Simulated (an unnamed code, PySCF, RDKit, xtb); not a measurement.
# Which structure has the formula NaAlSi2H3Br?, part 3 of 3

Given the formula NaAlSi2H3Br and nothing else, which arrangement of the atoms is the most stable in the gas at 298.15 K, and what are its properties?

xtb, the unnamed code and PySCF; isolated molecules. The steps go on from the part before.

## 15. Frequencies after a tight-binding relaxation (GFN2-xTB)

start.xyz

```xyz
8
c098a
Al    -1.361155    -1.584298     1.338671
Br     0.905265    -2.360486     1.711213
Na     1.029873    -1.272707    -0.893731
Si    -1.846207    -1.360164    -0.996558
Si    -1.674562     0.706816    -0.269030
H     -2.014217    -1.401145     2.774052
H     -1.503948     1.931013    -1.120206
H     -1.814972     1.235994     1.140637
```

Command:

```console
$ xtb start.xyz --gfn 2 --ohess tight
```

The program printed, cut to the lines that bear on the results:

```text
[...]
         ::                     SUMMARY                     ::
         :::::::::::::::::::::::::::::::::::::::::::::::::::::
         :: total energy             -10.379655317247 Eh    ::
         :: gradient norm              0.000114748902 Eh/a0 ::
         :: HOMO-LUMO gap              1.136855922196 eV    ::
         ::.................................................::
         :: SCC energy               -10.423835759439 Eh    ::
         :: -> isotropic ES            0.061713110234 Eh    ::
         :: -> anisotropic ES         -0.020138148410 Eh    ::
         :: -> anisotropic XC         -0.026483776720 Eh    ::
         :: -> dispersion             -0.007881533367 Eh    ::
         :: repulsion energy           0.044180442192 Eh    ::
         :: add. restraining           0.000000000000 Eh    ::
         :: total charge              -0.000000000000 e     ::
         :::::::::::::::::::::::::::::::::::::::::::::::::::::
[...]
          | TOTAL ENERGY              -10.379655317213 Eh   |
          | TOTAL ENTHALPY            -10.345738262514 Eh   |
          | TOTAL FREE ENERGY         -10.393095508677 Eh   |
          | GRADIENT NORM               0.000114844548 Eh/α |
[...]
```

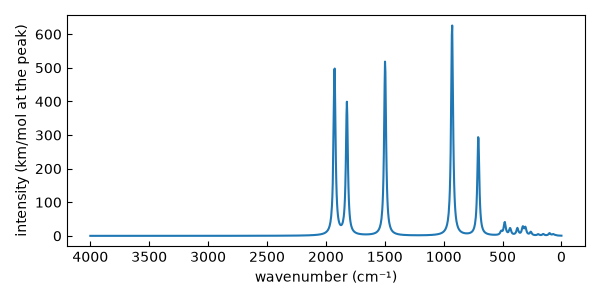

Harmonic infrared spectrum, unscaled, lines broadened by 10 cm⁻¹.

## 16. Electronic excitations (TD-PBE0/def2-SVPD)

An in-house driver calls PySCF's response routines at TD-PBE0/def2-SVPD; it has no typed input.

The program printed:

```text
coarse grid: 40040 points
cycle   1  E = -3558.3356103373  dE = -9.489e-01  |g| = 2.272e-01  |ddm| = 3.117e+00
cycle   2  E = -3558.3372770686  dE = -1.667e-03  |g| = 2.034e-01  |ddm| = 9.579e-01
cycle   3  E = -3558.3518917773  dE = -1.461e-02  |g| = 9.206e-02  |ddm| = 6.277e-01
cycle   4  E = -3558.3556883050  dE = -3.797e-03  |g| = 2.883e-02  |ddm| = 2.377e-01
cycle   5  E = -3558.3560368212  dE = -3.485e-04  |g| = 4.153e-03  |ddm| = 6.280e-02
cycle   6  E = -3558.3560410247  dE = -4.203e-06  |g| = 2.179e-03  |ddm| = 1.231e-02
final grid: 76248 points
cycle   7  E = -3558.3559259330  dE =  2.268e-06  |g| = 3.093e-03  |ddm| = 1.175e-02
cycle   8  E = -3558.3559198358  dE =  6.097e-06  |g| = 4.689e-03  |ddm| = 1.633e-02
cycle   9  E = -3558.3559305214  dE = -1.069e-05  |g| = 5.248e-04  |ddm| = 1.000e-02
cycle  10  E = -3558.3559306557  dE = -1.342e-07  |g| = 5.363e-05  |ddm| = 1.227e-03
cycle  11  E = -3558.3559306569  dE = -1.252e-09  |g| = 1.101e-05  |ddm| = 1.164e-04
cycle  12  E = -3558.3559306570  dE = -8.322e-11  |g| = 3.899e-06  |ddm| = 3.024e-05
converged SCF energy = -3558.3559306570

Static polarisability (au): isotropic 145.952, principal 131.117 142.688 164.052

Singlet excitations
state   eV       nm        f      main configurations
  1   2.8567    434.0   0.00603   H->L 0.79, H-1->L 0.19
  2   3.4371    360.7   0.02166   H-1->L 0.43, H->L+2 0.30, H->L+1 0.14
  3   3.6698    337.9   0.09197   H->L+1 0.73, H-2->L 0.17
  4   3.8647    320.8   0.06445   H->L+2 0.42, H-2->L 0.38
  5   3.9624    312.9   0.02864   H-1->L+1 0.60, H-1->L+2 0.25
  6   4.0309    307.6   0.04760   H-1->L+1 0.27, H-1->L 0.19, H-2->L 0.17
  7   4.1683    297.4   0.04969   H-1->L+2 0.62, H-2->L 0.12
  8   4.6516    266.5   0.00826   H-2->L+1 0.72, H->L+3 0.15

Triplet excitations (Tamm-Dancoff, eV): 2.0030 2.5331 3.1583
```

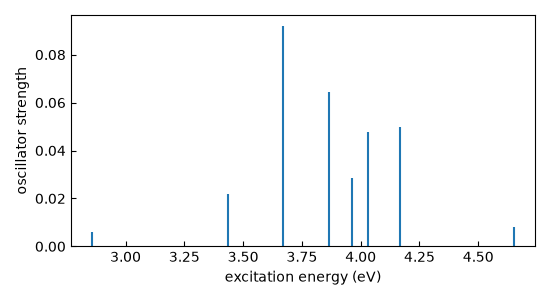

Vertical excitations as sticks.

The roots found:

| excited state | energy (eV) | strength |
| --- | --- | --- |
| 1 | 2.857 | 0.0060 |
| 2 | 3.437 | 0.0217 |
| 3 | 3.670 | 0.0920 |
| 4 | 3.865 | 0.0644 |
| 5 | 3.962 | 0.0286 |
| 6 | 4.031 | 0.0476 |
| 7 | 4.168 | 0.0497 |
| 8 | 4.652 | 0.0083 |

## 17. NMR shieldings (GIAO PBE0/pcSseg-1)

An in-house driver calls PySCF's response routines at GIAO PBE0/pcSseg-1; it has no typed input.

The program printed:

```text
coarse grid: 40040 points
cycle   1  E = -3558.6394418756  dE = -1.068e+00  |g| = 6.892e-01  |ddm| = 2.915e+00
cycle   2  E = -3558.6437043649  dE = -4.262e-03  |g| = 3.328e-01  |ddm| = 8.489e-01
cycle   3  E = -3558.6472178775  dE = -3.514e-03  |g| = 1.938e-01  |ddm| = 8.938e-01
cycle   4  E = -3558.6630954062  dE = -1.588e-02  |g| = 5.182e-02  |ddm| = 5.271e-01
cycle   5  E = -3558.6641634382  dE = -1.068e-03  |g| = 1.092e-02  |ddm| = 1.196e-01
cycle   6  E = -3558.6642125909  dE = -4.915e-05  |g| = 1.934e-03  |ddm| = 2.667e-02
cycle   7  E = -3558.6642143445  dE = -1.754e-06  |g| = 5.242e-04  |ddm| = 5.691e-03
final grid: 76248 points
cycle   8  E = -3558.6641135168  dE = -6.977e-08  |g| = 5.709e-04  |ddm| = 2.527e-03
cycle   9  E = -3558.6641134243  dE =  9.256e-08  |g| = 7.311e-04  |ddm| = 2.757e-03
cycle  10  E = -3558.6641136398  dE = -2.156e-07  |g| = 1.238e-04  |ddm| = 1.758e-03
cycle  11  E = -3558.6641136464  dE = -6.547e-09  |g| = 3.198e-05  |ddm| = 3.318e-04
cycle  12  E = -3558.6641136468  dE = -4.461e-10  |g| = 4.344e-06  |ddm| = 6.433e-05
converged SCF energy = -3558.6641136468

GIAO shielding tensors (ppm)
atom      isotropic    diamagn.    paramagn.     s11        s22        s33       span
  0 Al     292.434     792.804    -500.370     64.743    339.506    473.052    408.309
  1 Br    2395.357    3126.149    -730.792   1892.605   2420.028   2873.440    980.835
  2 Na     557.495     629.187     -71.693    538.095    543.595    590.794     52.699
  3 Si     231.571     879.702    -648.131   -116.457     82.994    728.175    844.632
  4 Si     216.091     881.288    -665.197   -278.252    435.934    490.591    768.843
  5 H       24.820      27.337      -2.517     21.208     22.745     30.507      9.300
  6 H       24.208      29.406      -5.198     18.126     23.276     31.221     13.095
  7 H       23.755      30.270      -6.516     17.410     22.478     31.377     13.967
```

Isotropic shieldings (absolute, not shifts; non-relativistic, which misses 10 ppm and more beside bromine and heavier atoms):

| atoms | shielding (ppm) |
| --- | --- |
| Al1 | 292.4 |
| Br2 | 2395.4 |
| Na3 | 557.5 |
| Si4 | 231.6 |
| Si5 | 216.1 |
| H6 | 24.82 |
| H7 | 24.21 |
| H8 | 23.75 |

## 18. The cation at the same geometry (PBE0/def2-TZVPD)

input.yaml

```yaml
basis:
  gaussian: {orbitals: def2-TZVPD}
crystal:
  periodic: [false, false, false]
  atoms:
    - {symbol: Al, position_ang: [-1.361155, -1.584298, 1.338671]}
    - {symbol: Br, position_ang: [0.905265, -2.360486, 1.711213]}
    - {symbol: Na, position_ang: [1.029873, -1.272707, -0.893731]}
    - {symbol: Si, position_ang: [-1.846207, -1.360164, -0.996558]}
    - {symbol: Si, position_ang: [-1.674562, 0.706816, -0.269030]}
    - {symbol: H, position_ang: [-2.014217, -1.401145, 2.774052]}
    - {symbol: H, position_ang: [-1.503948, 1.931013, -1.120206]}
    - {symbol: H, position_ang: [-1.814972, 1.235994, 1.140637]}
total_charge: 1
magnetization: {spin_polarized: true, initial_magnetization: 1}
hamiltonian: {xc: {name: PBE0}}
```

Command:

```console
$ dft run input.yaml --threads 2 --pin off --max-ram 4350MiB --events-out events.jsonl --progress --plain --runs-dir runs
```

The program printed, cut to the lines that bear on the results:

```text
Warning: RAYON_NUM_THREADS=2 ignored (pool sized by the plan → 2); use --threads N
Functional definition: PBE0
  name "PBE0"
[...]
1841 factors; their error is unknown
[...]
mean field -96837.95457837 eV, -3558.7291916320 hartree, gradient 1.0e-5 eV, S^2 0.768284; 4 other end points of the search recorded, 0 dependent functions left out
reference -96837.95462479 eV, -3558.7291933379 hartree; 45, 44 occupied and 203, 204 virtual orbitals, 1841 factors
Total energy: -96837.95462479 eV, -3558.7291933379 hartree
```

Wall time 51 s (2 threads of Arm Neoverse V1, shared host); peak memory 1.4 GiB.

Difference from the parent: 7.42 eV.

## 19. The anion at the same geometry (PBE0/def2-TZVPD)

input.yaml: that of step 18 with these lines changed.

```diff
@@ -1,3 +1 @@
-basis:
-  gaussian: {orbitals: def2-TZVPD}
 crystal:
@@ -13,4 +11,12 @@
     - {symbol: H, position_ang: [-1.814972, 1.235994, 1.140637]}
-total_charge: 1
-magnetization: {spin_polarized: true, initial_magnetization: 1}
-hamiltonian: {xc: {name: PBE0}}
+basis:
+  gaussian:
+    orbitals: def2-TZVPD
+total_charge: -1
+hamiltonian:
+  xc: {name: PBE0}
+magnetization:
+  spin_polarized: true
+  initial_magnetization: 1
+scf:
+  lower_state_search: off
```

Command:

```console
$ dft run input.yaml --threads 2 --pin off --max-ram 4350MiB --events-out events.jsonl --progress --plain --runs-dir runs
```

The program printed, cut to the lines that bear on the results:

```text
Warning: RAYON_NUM_THREADS=2 ignored (pool sized by the plan → 2); use --threads N
Functional definition: PBE0
  name "PBE0"
[...]
1841 factors; their error is unknown
[...]
mean field -96846.05426495 eV, -3559.0268496236 hartree, gradient 1.6e-6 eV, S^2 0.762468; 0 other end points of the search recorded, 0 dependent functions left out
reference -96846.05436315 eV, -3559.0268532324 hartree; 46, 45 occupied and 202, 203 virtual orbitals, 1841 factors
Total energy: -96846.05436315 eV, -3559.0268532324 hartree
Checks for a lower state left out: stability, starts, cluster_reference, orbital_swaps, neighbouring_geometries, increment
```

Wall time 23 s (2 threads of Arm Neoverse V1, shared host); peak memory 1.2 GiB.

Parent less the species with the added electron: 0.68 eV.

## 20. The triplet at the same geometry (PBE0/def2-TZVPD)

input.yaml

```yaml
crystal:
  periodic: [false, false, false]
  atoms:
    - symbol: Al
      position_ang: [-1.361155, -1.584298, 1.338671]
    - symbol: Br
      position_ang: [0.905265, -2.360486, 1.711213]
    - symbol: Na
      position_ang: [1.029873, -1.272707, -0.893731]
    - symbol: Si
      position_ang: [-1.846207, -1.360164, -0.996558]
    - symbol: Si
      position_ang: [-1.674562, 0.706816, -0.269030]
    - symbol: H
      position_ang: [-2.014217, -1.401145, 2.774052]
    - symbol: H
      position_ang: [-1.503948, 1.931013, -1.120206]
    - symbol: H
      position_ang: [-1.814972, 1.235994, 1.140637]
basis:
  gaussian:
    orbitals: def2-TZVPD
magnetization:
  spin_polarized: true
  initial_magnetization: 2
hamiltonian:
  xc: pbe0
```

Command:

```console
$ dft run input.yaml --threads 2 --pin off --max-ram 4350MiB --events-out events.jsonl --progress --plain --runs-dir runs
```

The program printed, cut to the lines that bear on the results:

```text
Warning: RAYON_NUM_THREADS=2 ignored (pool sized by the plan → 2); use --threads N
Functional definition: PBE0
  name "PBE0"
[...]
1841 factors; their error is unknown
[...]
mean field -96843.42952879 eV, -3558.9303923489 hartree, gradient 2.1e-5 eV, S^2 2.015948; 4 other end points of the search recorded, 0 dependent functions left out
reference -96843.42958949 eV, -3558.9303945794 hartree; 46, 44 occupied and 202, 204 virtual orbitals, 1841 factors
Total energy: -96843.42958949 eV, -3558.9303945794 hartree
```

Wall time 49 s (2 threads of Arm Neoverse V1, shared host); peak memory 1.4 GiB.

It lies 1.94 eV above the singlet.

## 21. What came out

The summary covers parts 1 to 3.

```
                                                      quantity                                                                                value
                                        lowest structure found                                           [Na]1[Br][AlH]2[SiH2][Si]12 ‡, singlet, C1
                                                 next finalist                   [H]1[AlH]2[SiH][Si]1[Na][Br]2 ‡, singlet, 3.0 kcal/mol higher in G
                     share at equilibrium, among the finalists                                                                               99.4 %
                                                        funnel  36 starts, 35 minima at GFN2-xTB, 18 screening runs, 5 rescued, 6 relaxed, 3 ranked
harmonic wavenumbers, lowest and highest (PBE0-D3(BJ)/pcseg-1)                                                                     55 and 2186 cm⁻¹
                           rotational constants, same geometry                                                       0.07739, 0.02599, 0.02325 cm⁻¹
                               dipole moment (PBE0/def2-TZVPD)                                                                               5.31 D
                                 HOMO energy (PBE0/def2-TZVPD)                                                                             -5.83 eV
                                 LUMO energy (PBE0/def2-TZVPD)                                                                             -1.87 eV
                               HOMO–LUMO gap (PBE0/def2-TZVPD)                                                                              3.96 eV
                         lowest excitation (TD-PBE0/def2-SVPD)                                                                  2.86 eV (f = 0.006)
                  strongest of the states computed, same level                                                                  3.67 eV (f = 0.092)
           lowest triplet excitation, same level, Tamm-Dancoff                                                                              2.00 eV
                                    vertical ionisation energy                                                                              7.42 eV
                                    vertical electron affinity                                                                              0.68 eV
                                 vertical triplet less singlet                                                                             +1.94 eV
```

What this shows: `[Na]1[Br][AlH]2[SiH2][Si]12` ‡ comes out lowest. Among the finalists first place is clear (3.0 kcal/mol); structures outside the list aren't covered. PBE0-D3(BJ)/pcseg-1, HF/def2-SVP and MP2/def2-SVP already put its bonding pattern lowest among the structures in one piece. Lowest found is not proven lowest: the search is finite, and each finalist counts with one conformer. Patterns outside the rules of the enumeration were met only by chance. Bonds to the alkali or alkaline-earth atom are largely ionic, and its place along soft bends is ill-defined. The lowest isomer need not be the one that is made and kept in a bottle, which depends on barriers.

‡ marks the bonded skeleton alone, with all bonds drawn single: no Lewis structure was assigned that passes a check against the bond lengths.
